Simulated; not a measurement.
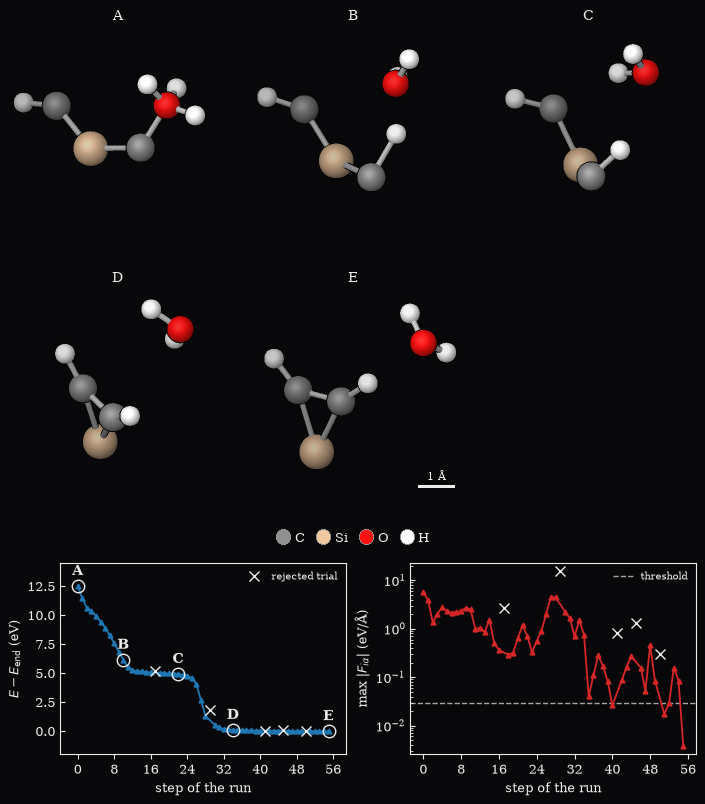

Frames of a relaxation of C$_{2}$H$_{4}$OSi, marked on the history of the run. A ball-and-stick model, seen at a tilt.



Method: RKS PBE-D4/def2-SVP.

The input:
```yaml
crystal:
  periodic: [false, false, false]
  atoms:
    - {symbol: C, position_ang: [-0.252270, 1.806458, -1.282741]}
    - {symbol: Si, position_ang: [-0.022738, 1.445285, 0.318392]}
    - {symbol: O, position_ang: [0.128416, -1.243327, 0.543042]}
    - {symbol: C, position_ang: [0.147993, 0.054071, 1.129760]}
    - {symbol: H, position_ang: [-0.375842, 2.675738, -1.914728]}
    - {symbol: H, position_ang: [-0.720038, -1.403324, 0.100970]}
    - {symbol: H, position_ang: [0.846417, -1.334698, -0.102733]}
    - {symbol: H, position_ang: [0.249550, -1.888729, 1.256962]}
basis:
  gaussian: {orbitals: def2-SVP}
hamiltonian: {xc: pbe, dispersion: d4}
relax: {f_tol: 0.03, max_steps: 250}
```

Launched with:
```bash
dft run in.yaml --threads 2 --pin off --events-out ev --progress --plain --max-ram 4352MiB
```

Describe the path.

Answer. The atom that moves furthest after the best rigid fit is H8 (1.95 Å). Largest moves by element: H 1.95 Å, Si 1.46 Å, C 1.21 Å, O 1.17 Å. Near-neighbour distances that change, for instance: Si2–O3 2.702 → 5.076 Å, O3–C4 1.424 → 3.327 Å, C1–C4 3.009 → 1.354 Å, O3–H8 0.970 → 2.223 Å. New bonds form, among them: C1–C4 (3.01 → 1.35 Å), C4–H8 (1.95 → 1.11 Å). Bonds break, among them: O3–C4 (1.42 → 3.33 Å), O3–H8 (0.97 → 2.22 Å). Bond angles that change, for instance: C1–Si2–C4 133.3° → 42.9°, Si2–C1–H5 139.1° → 155.2°, H6–O3–H7 109.2° → 102.3°. After 50 accepted moves (55 points after the start) the energy has fallen by 12.527 eV. The largest force component goes from 5.6 to 0.0039 eV/Å. The line search rejected the trial steps at points 17, 29, 41, 45, 50 of the run, counted from 0. The forces were under the threshold at step 40 (counted from 0), but the run went on from there. Cost: 50 s on 2 threads of Intel Xeon 6975P-C, with other jobs on the host. From step 0 to 10: H8 moves most (1.16 Å), energy −6.369 eV. From step 10 to 22: O and H atoms move most (0.62 Å), energy −1.223 eV. From step 22 to 34: C and H atoms move most (0.79 Å), energy −4.825 eV. From step 34 to 55: H8 moves most (1.36 Å), energy −0.108 eV.

```csv
step,"E − E(0), eV","largest force component, eV/Å",note
0,0.0000,5.6481,
1,-1.0573,3.8916,
2,-1.8875,1.3482,
3,-2.1249,2.0396,
4,-2.5869,2.7530,
5,-3.0728,2.3315,
6,-3.5948,2.1301,
7,-4.2465,2.2150,
8,-4.9497,2.3334,
9,-5.6723,2.7049,
10,-6.3692,2.5256,
12,-7.2386,1.0460,
15,-7.4184,0.5026,
17,-7.3097,2.6242,rejected
19,-7.5121,0.3191,
22,-7.5926,0.7112,
24,-7.7252,0.5576,
27,-9.8232,4.4378,
29,-10.6999,15.1906,rejected
31,-12.1957,1.6577,
34,-12.4180,0.7510,
36,-12.4490,0.1095,
38,-12.4588,0.1718,
41,-12.4736,0.7998,rejected
43,-12.4898,0.1649,
46,-12.5087,0.1587,
48,-12.5188,0.4590,
50,-12.5235,0.2981,rejected
53,-12.5256,0.1579,
55,-12.5265,0.0039,
```
